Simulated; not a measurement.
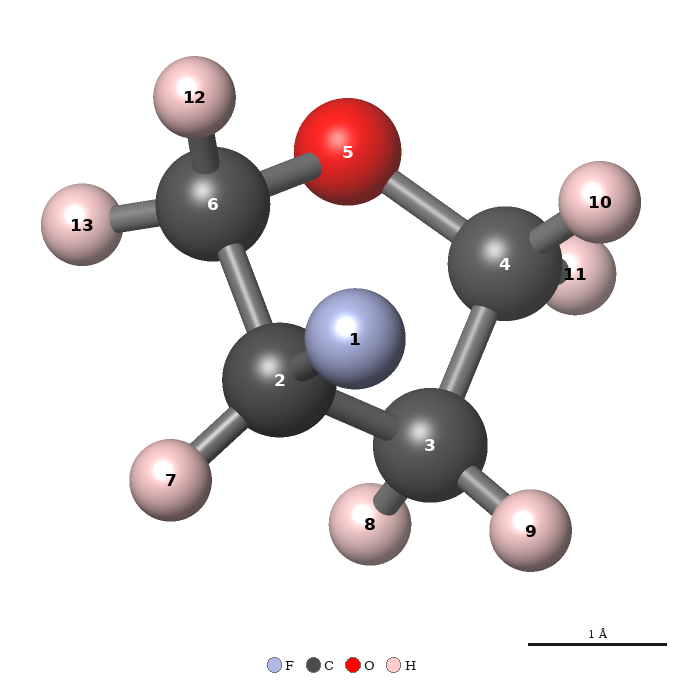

The view is orthographic, and the bar gives the scale. The geometry was computed by an optimisation with PBE0-D4/def2-TZVP.

Reconstruct the coordinates (Å) as seen: x to the right, y up, z towards the viewer, origin at the mean of the atomic positions.

```xyz
13
C4H7FO
F   -0.02  -0.16   1.98
C   -0.57  -0.46   0.74
C    0.53  -0.94  -0.19
C    1.07   0.39  -0.70
O   -0.08   1.20  -0.88
C   -1.06   0.82   0.07
H   -1.36  -1.19   0.91
H    0.09  -1.51  -1.01
H    1.26  -1.56   0.33
H    1.76   0.83   0.02
H    1.58   0.31  -1.67
H   -1.19   1.60   0.83
H   -2.01   0.67  -0.45
```

A run of the PBE0-D4/def2-TZVP relaxation behind this (13 atoms in its input) needed 47 s (wall time) on 4 threads of AMD EPYC 7R43. The host was shared, so the time is rough. The program was a development build.
